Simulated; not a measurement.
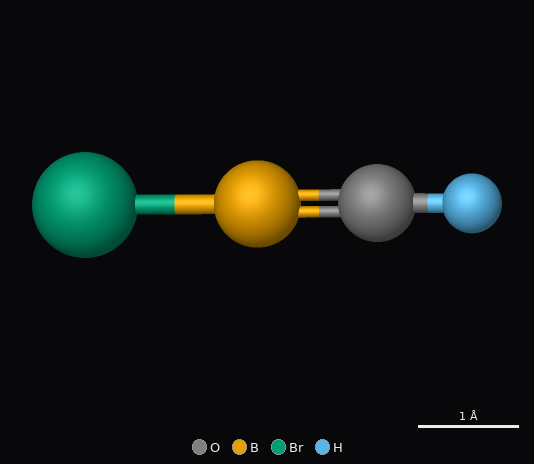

The picture shows the input geometry.

Input file:

```yaml
crystal:
  periodic: [false, false, false]
  atoms:
    - {symbol: O, position_ang: [-0.073110, 0.798410, -0.065090]}
    - {symbol: B, position_ang: [0.038480, -0.407780, 0.036700]}
    - {symbol: Br, position_ang: [0.201130, -2.143720, 0.184230]}
    - {symbol: H, position_ang: [-0.166500, 1.753100, -0.155850]}
basis:
  gaussian: {orbitals: def2-SVP}
total_charge: 1
hamiltonian: {xc: {name: BLYP}, dispersion: d4}
md: {n_steps: 60, timestep: 0.75, temperature: 300, ensemble: nve, seed: 939, initial_velocities: maxwell_boltzmann}
```

It was started with:

```sh
dft run in.yaml --threads 2 --pin off --events-out ev --progress --plain --max-ram 3481MiB
```

What the program printed (its end):

```
mean field -72768.94248259 eV, -2674.2093116745 hartree, gradient 3.3e-5 eV, S^2 0.000000; 1 other end points of the search recorded, 0 dependent functions left out
the calculation of the forces begins
reference -72768.94271988 eV, -2674.2093203945 hartree; 24, 24 occupied and 41, 41 virtual orbitals, 700 factors
md step    60: t =    45.00 fs  T =   430.0 K  F+E_penalty+E_count = -72769.06624555 eV  E_kin = 0.111159 eV  conserved = -72768.95508659 eV  (26 SCF iters, 3 dispersion substeps)
Total energy: -72769.06648283 eV, -2674.2138685993 hartree
Atom 0 at    -0.058186     0.858715    -0.022326 Å, force     0.272989    -1.550511     0.444206 eV/Å
Atom 1 at     0.028548    -0.413389     0.011989 Å, force    -0.162916     1.958744    -0.127749 eV/Å
Atom 2 at     0.201651    -2.152937     0.184508 Å, force     0.100163    -0.984873     0.106130 eV/Å
Atom 3 at    -0.338168     1.586739    -0.591624 Å, force    -0.210235     0.576640    -0.422587 eV/Å
Dipole moment:    -0.181392     0.926982    -0.305255 e Å
```

Self-consistency was reached.

The run behind this (4 atoms in its input) took 93 s (wall time) on 2 threads of Intel Xeon at 2.5 GHz. The host was shared, so the time is rough. The program was a development build.
